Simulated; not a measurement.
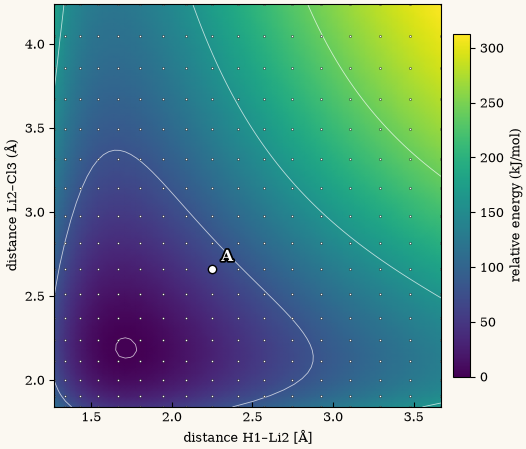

The system H⁻ + LiCl. Coordinates scanned: (1) distance H1–Li2; (2) distance Li2–Cl3. Nothing is relaxed (the angle H1–Li2–Cl3 is fixed at 180 degrees). The grid has 17 × 17 points. Points are written as (first, second). Energies: kJ/mol, counted from the lowest grid point. The restricted reference is unstable at some or all points, so the energies there are unreliable. Computed with an electronic-structure code, RHF-CCSD(T), frozen core/def2-TZVPD.

The picture shows a smooth colour map with a few white contour lines, dots at the grid points, the point A. Between grid points the surface is interpolated.

Q: Is A at rest? If not, where is it pushed?

A: A, at (2.247 Å, 2.659 Å), is not a stationary point. The computed force is 93 kJ/mol for each Å towards smaller values of distance H1–Li2 and 94 kJ/mol for each Å towards smaller values of distance Li2–Cl3.

Time and hardware: the CCSD(T)/def2-TZVPD run behind this (3 atoms in its input) took 23 min (wall time) on one thread of Arm Neoverse V1. The host was shared, so the time is rough. The program was a development build.
